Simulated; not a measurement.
## Run report: GeH₃F, geometry relaxation

GeH₃F, computed with RKS r2SCAN-D4/def2-SVP.

The input holds or restrains some coordinates. It belongs to a series of runs on one base structure; here: pulled along the bonds that form and break, towards end B. Figures and captions count atoms from 1; the log counts them from 0 in places.

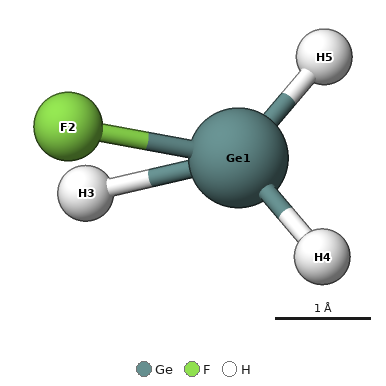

Figure 1. The structure as given in the input (ball-and-stick view, seen at a tilt; atoms are numbered from 1 in the order of the input). Sticks mark near contacts.

## Input file
```yaml
crystal:
  periodic: [false, false, false]
  atoms:
    - { symbol: Ge, position_ang: [0.0, 0.0, 0.0] }
    - { symbol: F, position_ang: [1.0779, 0.0, 1.5402] }
    - { symbol: H, position_ang: [1.6981, 0.0, 0.4233] }
    - { symbol: H, position_ang: [-0.73, 1.2648, -0.5162] }
    - { symbol: H, position_ang: [-0.73, -1.2648, -0.5162] }
basis:
  gaussian: { orbitals: def2-SVP }
hamiltonian:
  xc: r2scan
  dispersion: d4
relax:
  f_tol: 0.15
  max_steps: 25
  restrain:
    - { distance: [1, 2], at: 0.92, k: 30.0 }
    - { distance: [0, 1], at: 2.88, k: 30.0 }
    - { distance: [0, 2], at: 2.75, k: 30.0 }
```

Launch command:
```bash
dft run input.yaml --threads 1 --pin off --max-ram 2048MiB --backend cpu --events-out ev --progress --plain --runs-dir out
```

## What the program printed
```
The last accepted step is kept in [file] (removed where the run ends without a failure and the disk answers)
Engine: dft, x86_64-unknown-linux-gnu
Functional definition: r2SCAN
  parameter k0 = 0.174
  parameter k1 = 0.065
  parameter a1 = 4.9479
  exchange = r2scan_x(k0 = k0, k1 = k1, a1 = a1)
  correlation = r2scan_c
673 factors; their error is unknown
mean field evaluation 1: about -59268.4335 eV, gradient 3.3e1 eV
mean field evaluation 2: about -59252.8063 eV, gradient 9.8e1 eV
mean field evaluation 4: about -59270.0989 eV, gradient 5.7e0 eV
mean field evaluation 8: about -59270.1773 eV, gradient 5.3e-2 eV
mean field evaluation 16: about -59270.1320 eV, gradient 3.9e-5 eV
mean field -59270.13202103 eV, -2178.1371770344 hartree, gradient 3.9e-5 eV, S^2 0.000000; 0 other end points of the search recorded, 0 dependent functions left out
the calculation of the forces begins
reference -59270.13202892 eV, -2178.1371773243 hartree; 22, 22 occupied and 39, 39 virtual orbitals, 673 factors
relax step   1: F+E_penalty+E_count = -59270.14268385 eV  Δ(F+E_penalty+E_count) = +0.000e0 eV  max|allowed force component| = 3.793e0 eV/Å  E_restraint = 31.91812112 eV  max|allowed force component, restraints' pulls added| = 4.338e1 eV/Å  Δτ_max = 0.0000 Å  (27 SCF iters, accepted)
  distance F 1 - H 2 = 1.2775 Å
  distance Ge 0 - F 1 = 1.8799 Å
  distance Ge 0 - H 2 = 1.7501 Å
these checks for a lower state are left out or cut short: starts, cluster_reference, orbital_swaps, neighbouring_geometries, increment
673 factors; their error is unknown
mean field -59269.47654992 eV, -2178.1130889154 hartree, gradient 1.5e-5 eV, S^2 0.000000; 0 other end points of the search recorded, 0 dependent functions left out
the calculation of the forces begins
reference -59269.47655768 eV, -2178.1130892007 hartree; 22, 22 occupied and 39, 39 virtual orbitals, 673 factors
relax step   2: F+E_penalty+E_count = -59269.48795698 eV  Δ(F+E_penalty+E_count) = +6.547e-1 eV  max|allowed force component| = 5.642e0 eV/Å  E_restraint = 17.27586717 eV  max|allowed force component, restraints' pulls added| = 2.796e1 eV/Å  Δτ_max = 0.1943 Å  (36 SCF iters, accepted)
  distance F 1 - H 2 = 1.2596 Å
  distance Ge 0 - F 1 = 2.1504 Å
  distance Ge 0 - H 2 = 2.0401 Å
these checks for a lower state are left out or cut short: starts, cluster_reference, orbital_swaps, neighbouring_geometries, increment
673 factors; their error is unknown
mean field evaluation 32: about -59268.9858 eV, gradient 1.5e-4 eV
mean field -59268.98579577 eV, -2178.0950540331 hartree, gradient 1.5e-5 eV, S^2 0.000000; 0 other end points of the search recorded, 0 dependent functions left out
the calculation of the forces begins
reference -59268.98580349 eV, -2178.0950543168 hartree; 22, 22 occupied and 39, 39 virtual orbitals, 673 factors
relax step   3: F+E_penalty+E_count = -59268.99760546 eV  Δ(F+E_penalty+E_count) = +4.904e-1 eV  max|allowed force component| = 6.142e0 eV/Å  E_restraint = 6.68973239 eV  max|allowed force component, restraints' pulls added| = 1.590e1 eV/Å  Δτ_max = 0.1949 Å  (36 SCF iters, accepted)
  distance F 1 - H 2 = 1.1562 Å
  distance Ge 0 - F 1 = 2.4369 Å
  distance Ge 0 - H 2 = 2.3097 Å
these checks for a lower state are left out or cut short: starts, cluster_reference, orbital_swaps, neighbouring_geometries, increment
673 factors; their error is unknown
mean field -59269.54325520 eV, -2178.1155402894 hartree, gradient 7.6e-5 eV, S^2 0.000000; 0 other end points of the search recorded, 0 dependent functions left out
the calculation of the forces begins
reference -59269.54326288 eV, -2178.1155405716 hartree; 22, 22 occupied and 39, 39 virtual orbitals, 673 factors
relax step   4: F+E_penalty+E_count = -59269.55467946 eV  Δ(F+E_penalty+E_count) = -5.571e-1 eV  max|allowed force component| = 5.469e0 eV/Å  E_restraint = 0.86873204 eV  max|allowed force component, restraints' pulls added| = 7.089e0 eV/Å  Δτ_max = 0.1945 Å  (31 SCF iters, accepted)
  distance F 1 - H 2 = 0.9590 Å
  distance Ge 0 - F 1 = 2.7173 Å
  distance Ge 0 - H 2 = 2.5770 Å
these checks for a lower state are left out or cut short: starts, cluster_reference, orbital_swaps, neighbouring_geometries, increment
673 factors; their error is unknown
mean field -59270.64367705 eV, -2178.1559800464 hartree, gradient 7.8e-5 eV, S^2 0.000000; 0 other end points of the search recorded, 0 dependent functions left out
the calculation of the forces begins
reference -59270.64368470 eV, -2178.1559803275 hartree; 22, 22 occupied and 39, 39 virtual orbitals, 673 factors
relax step   5: F+E_penalty+E_count = -59270.65489975 eV  Δ(F+E_penalty+E_count) = -1.100e0 eV  max|allowed force component| = 3.542e0 eV/Å  E_restraint = 0.03608307 eV  max|allowed force component, restraints' pulls added| = 2.154e0 eV/Å  Δτ_max = 0.1945 Å  (30 SCF iters, accepted)
  distance F 1 - H 2 = 0.9237 Å
  distance Ge 0 - F 1 = 2.8615 Å
  distance Ge 0 - H 2 = 2.7047 Å
these checks for a lower state are left out or cut short: starts, cluster_reference, orbital_swaps, neighbouring_geometries, increment
673 factors; their error is unknown
mean field -59271.32876103 eV, -2178.1811564183 hartree, gradient 1.4e-5 eV, S^2 0.000000; 0 other end points of the search recorded, 0 dependent functions left out
the calculation of the forces begins
reference -59271.32876881 eV, -2178.1811567042 hartree; 22, 22 occupied and 39, 39 virtual orbitals, 673 factors
relax step   6: F+E_penalty+E_count = -59271.33997351 eV  Δ(F+E_penalty+E_count) = -6.851e-1 eV  max|allowed force component| = 9.608e-1 eV/Å  E_restraint = 0.01593329 eV  max|allowed force component, restraints' pulls added| = 1.956e0 eV/Å  Δτ_max = 0.1949 Å  (29 SCF iters, accepted)
  distance F 1 - H 2 = 0.9453 Å
  distance Ge 0 - F 1 = 2.9003 Å
  distance Ge 0 - H 2 = 2.7466 Å
these checks for a lower state are left out or cut short: starts, cluster_reference, orbital_swaps, neighbouring_geometries, increment
673 factors; their error is unknown
mean field evaluation 64: about -59271.5798 eV, gradient 7.0e-6 eV
mean field -59271.57983770 eV, -2178.1903833158 hartree, gradient 7.0e-6 eV, S^2 0.000000; 0 other end points of the search recorded, 0 dependent functions left out
the calculation of the forces begins
reference -59271.57984543 eV, -2178.1903835997 hartree; 22, 22 occupied and 39, 39 virtual orbitals, 673 factors
relax step   7: F+E_penalty+E_count = -59271.59104907 eV  Δ(F+E_penalty+E_count) = -2.511e-1 eV  max|allowed force component| = 7.173e-1 eV/Å  E_restraint = 0.01070039 eV  max|allowed force component, restraints' pulls added| = 1.098e0 eV/Å  Δτ_max = 0.1969 Å  (27 SCF iters, accepted)
  distance F 1 - H 2 = 0.9173 Å
  distance Ge 0 - F 1 = 2.8903 Å
  distance Ge 0 - H 2 = 2.7745 Å
these checks for a lower state are left out or cut short: starts, cluster_reference, orbital_swaps, neighbouring_geometries, increment
673 factors; their error is unknown
mean field -59271.59970756 eV, -2178.1911135196 hartree, gradient 1.0e-5 eV, S^2 0.000000; 0 other end points of the search recorded, 0 dependent functions left out
the calculation of the forces begins
reference -59271.59971524 eV, -2178.1911138017 hartree; 22, 22 occupied and 39, 39 virtual orbitals, 673 factors
relax step   8: F+E_penalty+E_count = -59271.61096972 eV  Δ(F+E_penalty+E_count) = -1.992e-2 eV  max|allowed force component| = 5.134e-1 eV/Å  E_restraint = 0.00264922 eV  max|allowed force component, restraints' pulls added| = 4.782e-1 eV/Å  Δτ_max = 0.0492 Å  (27 SCF iters, accepted)
  distance F 1 - H 2 = 0.9227 Å
  distance Ge 0 - F 1 = 2.8772 Å
  distance Ge 0 - H 2 = 2.7627 Å
these checks for a lower state are left out or cut short: starts, cluster_reference, orbital_swaps, neighbouring_geometries, increment
673 factors; their error is unknown
mean field -59271.60484117 eV, -2178.1913021763 hartree, gradient 4.7e-5 eV, S^2 0.000000; 0 other end points of the search recorded, 0 dependent functions left out
the calculation of the forces begins
reference -59271.60484883 eV, -2178.1913024577 hartree; 22, 22 occupied and 39, 39 virtual orbitals, 673 factors
relax step   9: F+E_penalty+E_count = -59271.61612957 eV  Δ(F+E_penalty+E_count) = -5.160e-3 eV  max|allowed force component| = 3.422e-1 eV/Å  E_restraint = 0.00358835 eV  max|allowed force component, restraints' pulls added| = 3.909e-2 eV/Å  Δτ_max = 0.0186 Å  (25 SCF iters, accepted)
  distance F 1 - H 2 = 0.9271 Å
  distance Ge 0 - F 1 = 2.8664 Å
  distance Ge 0 - H 2 = 2.7518 Å
```

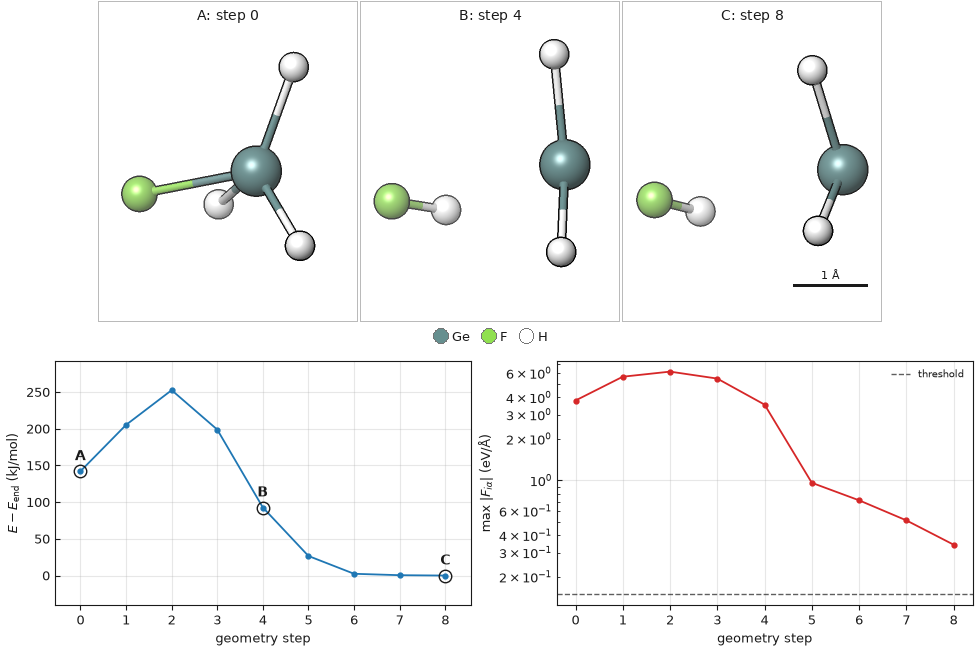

Figure 2. Frames of the restrained relaxation (ball-and-stick view, seen at a tilt) above the curves, on which the letters mark them (the first geometry is step 0 here and step 1 in the log).

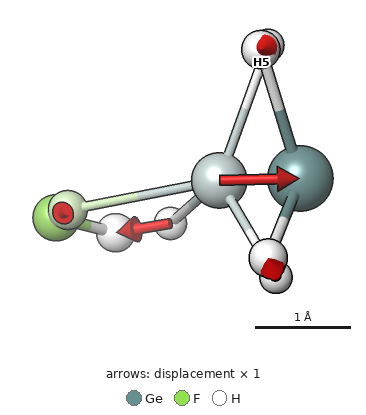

Figure 3. Start (faint) and end (solid) with the displacements as red arrows, at true length (ball-and-stick view, seen at a tilt). The two geometries are laid on each other by the best rigid fit. The energy falls by 142.2 kJ/mol in 8 geometry steps. The largest force component goes from 3.8 to 0.34 eV/Å. Ge1 moves most after the best rigid fit: 0.85 Å. By element the largest moves are Ge 0.85 Å, H 0.65 Å, F 0.32 Å. Among the contacts that change: Ge1–H3 1.750 → 2.752 Å, Ge1–F2 1.880 → 2.866 Å, F2–H3 1.278 → 0.927 Å, Ge1–H4 1.549 → 1.587 Å. New bonds form: F2–H3 (1.28 → 0.93 Å). Bonds break: Ge1–F2 (1.88 → 2.87 Å), Ge1–H3 (1.75 → 2.75 Å). Among the angles that change: H4–Ge1–H5 109.5° → 91.5°. (Atoms are counted from 1 in the order of the input.)

```
673 factors; their error is unknown
mean field -59271.60484117 eV, -2178.1913021763 hartree, gradient 4.7e-5 eV, S^2 0.000000; 1 other end points of the search recorded, 0 dependent functions left out
the calculation of the forces begins
reference -59271.60484883 eV, -2178.1913024577 hartree; 22, 22 occupied and 39, 39 virtual orbitals, 673 factors
Total energy: -59271.61613723 eV, -2178.1917172987 hartree
Atom 0 at    -0.052760    -0.000000    -0.844625 Å, force     0.158751    -0.000000     0.331792 eV/Å
Atom 1 at     1.429504    -0.000000     1.608758 Å, force    -0.342185    -0.000000    -0.230850 eV/Å
Atom 2 at     2.055041     0.000000     0.924465 Å, force     0.181368    -0.000000    -0.088974 eV/Å
Atom 3 at    -1.057893     1.136801    -0.378749 Å, force     0.001033     0.001932    -0.005984 eV/Å
Atom 4 at    -1.057893    -1.136801    -0.378749 Å, force     0.001033    -0.001932    -0.005984 eV/Å
Dipole moment:     0.265359     0.000000    -0.156200 e Å
```

## Trajectory as extended XYZ (Å, eV, eV/Å), 9 frames, from step=1 to step=9
```
5
Properties=species:S:1:pos:R:3:forces:R:3 step=1 energy=-59270.14268
Ge    0.0000    0.0000    0.0000    2.9321   0.0000  -3.2143
F     1.0779    0.0000    1.5402   -1.2640   0.0000   3.7928
H     1.6981    0.0000    0.4233   -0.7693   0.0000  -2.6025
H    -0.7300    1.2648   -0.5162   -0.4494   0.0478   1.0120
H    -0.7300   -1.2648   -0.5162   -0.4494  -0.0478   1.0120
5
Properties=species:S:1:pos:R:3:forces:R:3 step=2 energy=-59269.48796
Ge   -0.1513    0.0000   -0.1219    5.6419   0.0000  -1.0707
F     1.1566    0.0000    1.5850   -0.2258   0.0000  -0.0075
H     1.7924    0.0000    0.4976   -2.4188   0.0000  -0.0242
H    -0.7409    1.2745   -0.5148   -1.4986   1.3079   0.5511
H    -0.7409   -1.2745   -0.5148   -1.4986  -1.3079   0.5511
5
Properties=species:S:1:pos:R:3:forces:R:3 step=3 energy=-59268.99760
Ge   -0.2855    0.0000   -0.2633    6.1420   0.0000  -0.6808
F     1.2724    0.0000    1.6106    1.4405   0.0000  -2.1124
H     1.8525    0.0000    0.6105   -2.8956   0.0000   2.2807
H    -0.7617    1.2951   -0.5134   -2.3434   2.4739   0.2562
H    -0.7617   -1.2951   -0.5134   -2.3434  -2.4739   0.2562
5
Properties=species:S:1:pos:R:3:forces:R:3 step=4 energy=-59269.55468
Ge   -0.3750    0.0000   -0.4360    5.4692   0.0000  -0.9797
F     1.4178    0.0000    1.6060    0.4147   0.0000  -0.3529
H     1.8990    0.0000    0.7765   -0.8875   0.0000   0.4960
H    -0.8129    1.3435   -0.5077   -2.4982   2.1171   0.4183
H    -0.8129   -1.3435   -0.5077   -2.4982  -2.1171   0.4183
5
Properties=species:S:1:pos:R:3:forces:R:3 step=5 energy=-59270.65490
Ge   -0.2977    0.0000   -0.6145    3.5425   0.0000  -0.9778
F     1.4699    0.0000    1.6357   -0.4910   0.0000   0.4398
H     1.9702    0.0000    0.8592    0.1673   0.0000  -0.6086
H    -0.9132    1.3995   -0.4747   -1.6094  -0.0480   0.5733
H    -0.9132   -1.3995   -0.4747   -1.6094   0.0480   0.5733
5
Properties=species:S:1:pos:R:3:forces:R:3 step=6 energy=-59271.33997
Ge   -0.1592    0.0000   -0.7515    0.9608   0.0000  -0.0569
F     1.4661    0.0000    1.6506    0.2158   0.0000  -0.8476
H     2.0373    0.0000    0.8974   -0.4482   0.0000   0.5564
H    -1.0141    1.3411   -0.4327   -0.3642  -0.8484   0.1740
H    -1.0141   -1.3411   -0.4327   -0.3642   0.8484   0.1740
5
Properties=species:S:1:pos:R:3:forces:R:3 step=7 energy=-59271.59105
Ge   -0.0557    0.0000   -0.8124   -0.2196   0.0000   0.3701
F     1.4832    0.0000    1.6342   -0.7173   0.0000   0.2618
H     2.0901    0.0000    0.9464    0.5366   0.0000  -0.5380
H    -1.1008    1.1648   -0.4185    0.2002  -0.2817  -0.0469
H    -1.1008   -1.1648   -0.4185    0.2002   0.2817  -0.0469
5
Properties=species:S:1:pos:R:3:forces:R:3 step=8 energy=-59271.61097
Ge   -0.0562    0.0000   -0.8370    0.1471   0.0000   0.3069
F     1.4463    0.0000    1.6166   -0.5134   0.0000  -0.0230
H     2.0654    0.0000    0.9325    0.3455   0.0000  -0.2847
H    -1.0698    1.1389   -0.3905    0.0104  -0.0140   0.0003
H    -1.0698   -1.1389   -0.3905    0.0104   0.0140   0.0003
5
Properties=species:S:1:pos:R:3:forces:R:3 step=9 energy=-59271.61613
Ge   -0.0528    0.0000   -0.8446    0.1588   0.0000   0.3318
F     1.4295    0.0000    1.6088   -0.3422   0.0000  -0.2308
H     2.0550    0.0000    0.9245    0.1814   0.0000  -0.0890
H    -1.0579    1.1368   -0.3787    0.0010   0.0019  -0.0060
H    -1.0579   -1.1368   -0.3787    0.0010  -0.0019  -0.0060
```

## Key numbers

| quantity | value |
| --- | --- |
| outcome | converged under the restraints of the input |
| total energy | −59271.6161 eV |
| mean-field energy | −59271.6048 eV |
| largest force (length of the vector) at the end, held atoms and coordinates included | 0.413 eV/Å |
| hardware | 1 thread of Intel Xeon (Granite Rapids), 32 GiB of memory available, shared host |
| wall time | 9.4 s |
| peak memory | 0.12 GiB |
